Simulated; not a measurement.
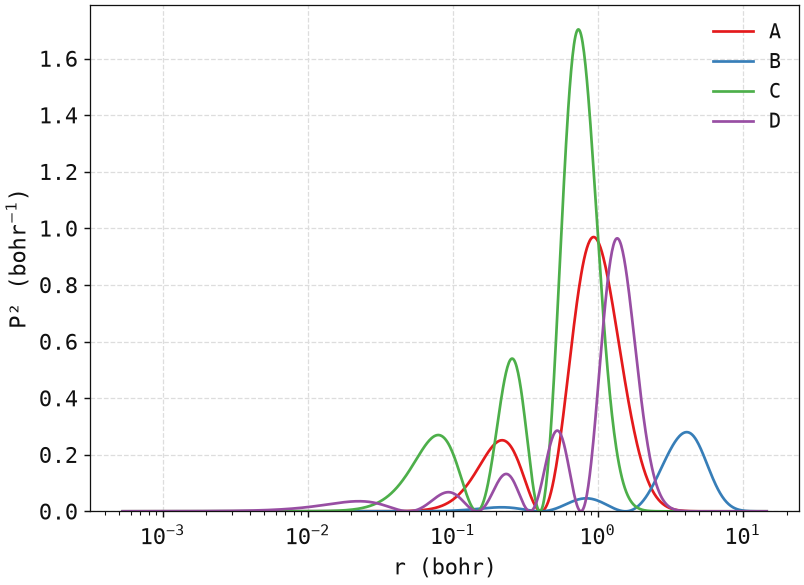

System: the Am³⁺ ion, configuration [Xe] 4f14 5d10 5f6 6s1 6p6 6f1 (5f5/2: 6, 6f5/2: 1). The calculation used the in-house radial solver at this level: Dirac Kohn-Sham, PBE, spin-unpolarised, spherical densities, point nucleus.

The plot shows the radial probability densities P² (large components) of 5d3/2, 6p1/2, 6f5/2 and 5f5/2.

Question: Which curve belongs to which orbital?

Answer: A is 5f5/2; B is 6f5/2; C is 5d3/2; D is 6p1/2. 5d3/2: outer maximum at 0.734 bohr, ⟨r⟩ = 0.807 bohr, 2 nodes, eigenvalue −152.7 eV; 5f5/2: outer maximum at 0.935 bohr, ⟨r⟩ = 1.19 bohr, 1 node, eigenvalue −37.5 eV; 6p1/2: outer maximum at 1.36 bohr, ⟨r⟩ = 1.50 bohr, 4 nodes, eigenvalue −64.1 eV; 6f5/2: outer maximum at 4.11 bohr, ⟨r⟩ = 4.51 bohr, 2 nodes, eigenvalue −11.5 eV.

Run time: the run behind this took 0.31 s on one thread (processor not recorded).
